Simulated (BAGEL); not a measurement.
# C2H3BF (SMILES [H]/[C]=C\BF): UHF/3-21G (density fitting with qzvpp-jkfit)

What is the vertical doublet–quartet gap of C2H3BF at UHF/3-21G (density fitting with qzvpp-jkfit)? 

The results are computed with BAGEL 1.2.2.

1 further run of the same task is left out (set aside as unsound or not needed).

### Step 1. The structure to begin with

C2H3BF: 7 atoms, total charge 0, spin state doublet. SMILES: `[H]/[C]=C\BF`. The coordinates come from a GFN2-xTB relaxation.

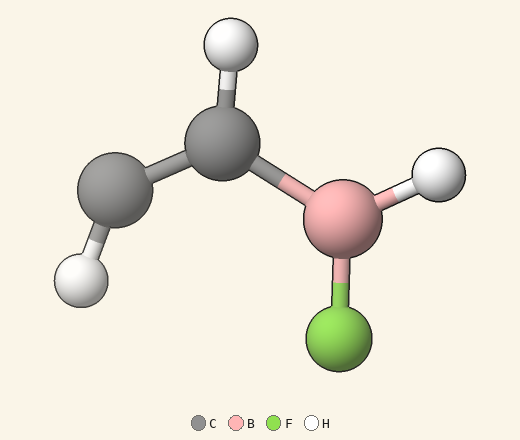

The structure, seen from a chosen angle (carbon grey, boron pink, fluorine green, hydrogen white).

### Step 2. A single-point energy at UHF/3-21G (density fitting with qzvpp-jkfit)

input.json

```json
{ "bagel" : [

{
  "title" : "molecule",
  "basis" : "3-21g",
  "df_basis" : "qzvpp-jkfit",
  "angstrom" : true,
  "geometry" : [
    { "atom" : "C", "xyz" : [   -1.058670,    1.087830,   -0.170310 ] },
    { "atom" : "C", "xyz" : [   -0.022110,    0.555310,    0.414520 ] },
    { "atom" : "B", "xyz" : [    0.633300,   -0.796470,   -0.011420 ] },
    { "atom" : "F", "xyz" : [    0.123450,   -1.476110,   -1.015100 ] },
    { "atom" : "H", "xyz" : [   -1.686760,    0.812830,   -0.990720 ] },
    { "atom" : "H", "xyz" : [    0.435300,    1.069120,    1.254490 ] },
    { "atom" : "H", "xyz" : [    1.575490,   -1.252500,    0.518530 ] }
  ]
},
{
  "title" : "uhf",
  "nopen" : 1
},
{
  "title" : "print",
  "file" : "orbitals.molden",
  "orbitals" : true
}

]}
```

Launch:

```sh
BAGEL_NUM_THREADS=1 BAGEL input.json > input.out
```

The log of the run:

```text
* using 1 threads per process

  ===============================================================
  ===============================================================

  *** Geometry ***

  { "atom" : "C", "xyz" : [     -2.000596,      2.055701,     -0.321839 ] },
  { "atom" : "C", "xyz" : [     -0.041782,      1.049384,      0.783329 ] },
  { "atom" : "B", "xyz" : [      1.196764,     -1.505110,     -0.021581 ] },
  { "atom" : "F", "xyz" : [      0.233287,     -2.789444,     -1.918261 ] },
  { "atom" : "H", "xyz" : [     -3.187514,      1.536026,     -1.872189 ] },
  { "atom" : "H", "xyz" : [      0.822598,      2.020344,      2.370643 ] },
  { "atom" : "H", "xyz" : [      2.977245,     -2.366882,      0.979880 ] },

  Number of auxiliary basis functions:      356

  Since a DF basis is specified, we compute 2- and 3-index integrals:
    o Being stored without compression. Storage requirement is 0.005 GB

  Number of basis functions:       42
  Number of electrons      :       29

    * METHOD: MOLECULE                             0.08

  *** Open-shell HF ***

  === Nuclear Repulsion ===
    91.4713090683

      * DIIS with orbital gradients will be used.

  === UHF iteration (3-21g) ===
      0       -200.35932069          0.05246147           0.03
      1       -200.45416203          0.02784910           0.03
      2       -200.47437185          0.01582807           0.03
      3       -200.48224217          0.00249565           0.03
      4       -200.48405631          0.00104874           0.03
      5       -200.48480839          0.00043794           0.03
      6       -200.48577462          0.00021839           0.03
      7       -200.48646759          0.00014630           0.03
      8       -200.48718926          0.00013181           0.03
      9       -200.48832938          0.00012495           0.03
     10       -200.48863935          0.00011159           0.03
     11       -200.48849169          0.00005050           0.03
     12       -200.48867075          0.00002559           0.03
     13       -200.48867081          0.00000793           0.03
     14       -200.48867069          0.00000421           0.03
     15       -200.48867121          0.00000136           0.03
     16       -200.48867123          0.00000058           0.03
     17       -200.48867123          0.00000034           0.03
     18       -200.48867123          0.00000025           0.03
     19       -200.48867123          0.00000015           0.03
     20       -200.48867123          0.00000005           0.03
     21       -200.48867123          0.00000003           0.03
     22       -200.48867123          0.00000001           0.03
     23       -200.48867123          0.00000001           0.03
    * SCF iteration converged.

    * S^2 (UHF) is 0.9752

    * Permanent dipole moment:
           (    0.010837,    -0.271379,    -0.196467) a.u.

    * METHOD: UHF                                  0.71

    * METHOD: PRINT                                0.00

  ===============================================================
```

Wall time 0.95 s (1 thread of Arm Neoverse V2, shared host).

### Step 3. The quartet

input.json

```json
{ "bagel": [

{
  "title": "molecule",
  "basis": "3-21g",
  "df_basis": "qzvpp-jkfit",
  "angstrom": true,
  "geometry": [
    { "atom": "C", "xyz": [   -1.058670,    1.087830,   -0.170310 ] },
    { "atom": "C", "xyz": [   -0.022110,    0.555310,    0.414520 ] },
    { "atom": "B", "xyz": [    0.633300,   -0.796470,   -0.011420 ] },
    { "atom": "F", "xyz": [    0.123450,   -1.476110,   -1.015100 ] },
    { "atom": "H", "xyz": [   -1.686760,    0.812830,   -0.990720 ] },
    { "atom": "H", "xyz": [    0.435300,    1.069120,    1.254490 ] },
    { "atom": "H", "xyz": [    1.575490,   -1.252500,    0.518530 ] }
  ]
},
{
  "title": "uhf",
  "charge": 0,
  "nopen": 3
},
{
  "title": "print",
  "file": "orbitals.molden",
  "orbitals": true
}

]}
```

Launch:

```sh
BAGEL_NUM_THREADS=1 BAGEL input.json > input.out
```

The log of the run:

```text
* using 1 threads per process

  ===============================================================
  ===============================================================

  *** Geometry ***

  { "atom" : "C", "xyz" : [     -2.000596,      2.055701,     -0.321839 ] },
  { "atom" : "C", "xyz" : [     -0.041782,      1.049384,      0.783329 ] },
  { "atom" : "B", "xyz" : [      1.196764,     -1.505110,     -0.021581 ] },
  { "atom" : "F", "xyz" : [      0.233287,     -2.789444,     -1.918261 ] },
  { "atom" : "H", "xyz" : [     -3.187514,      1.536026,     -1.872189 ] },
  { "atom" : "H", "xyz" : [      0.822598,      2.020344,      2.370643 ] },
  { "atom" : "H", "xyz" : [      2.977245,     -2.366882,      0.979880 ] },

  Number of auxiliary basis functions:      356

  Since a DF basis is specified, we compute 2- and 3-index integrals:
    o Being stored without compression. Storage requirement is 0.005 GB

  Number of basis functions:       42
  Number of electrons      :       29

    * METHOD: MOLECULE                             0.08

  *** Open-shell HF ***

  === Nuclear Repulsion ===
    91.4713090683

      * DIIS with orbital gradients will be used.

  === UHF iteration (3-21g) ===
      0       -200.24044490          0.05007719           0.03
      1       -200.33745967          0.02803038           0.03
      2       -200.36110007          0.01603359           0.03
      3       -200.36999145          0.00298101           0.03
      4       -200.37245404          0.00091302           0.03
      5       -200.37284581          0.00039570           0.03
      6       -200.37292671          0.00013948           0.03
      7       -200.37293636          0.00006153           0.03
      8       -200.37293801          0.00000928           0.03
      9       -200.37293810          0.00000425           0.03
     10       -200.37293812          0.00000182           0.03
     11       -200.37293813          0.00000086           0.03
     12       -200.37293813          0.00000040           0.03
     13       -200.37293813          0.00000015           0.03
     14       -200.37293813          0.00000006           0.03
     15       -200.37293813          0.00000002           0.03
     16       -200.37293813          0.00000001           0.03
     17       -200.37293813          0.00000001           0.03
    * SCF iteration converged.

    * S^2 (UHF) is 3.7650

    * Permanent dipole moment:
           (    0.005410,    -0.455690,    -0.345526) a.u.

    * METHOD: UHF                                  0.55

    * METHOD: PRINT                                0.00

  ===============================================================
```

Run time: 0.81 s. Hardware: 1 thread of Arm Neoverse V2, shared host.

### Step 4. Results

At UHF/3-21G (density fitting with qzvpp-jkfit):

| quantity | value |
| --- | --- |
| doublet: total energy | -200.48867 Eh |
| doublet: dipole moment | 0.85 D |
| doublet: ⟨S²⟩ | 0.975 |
| quartet: total energy | -200.37294 Eh |
| quartet: dipole moment | 1.45 D |
| quartet: ⟨S²⟩ | 3.765 |
| vertical energy of the quartet above the doublet | 3.149 eV |

At this shape the quartet lies 3.15 eV (73 kcal/mol) above the doublet. ⟨S²⟩ (doublet) is 0.98 where a pure doublet has 0.75: the reference is spin-contaminated.
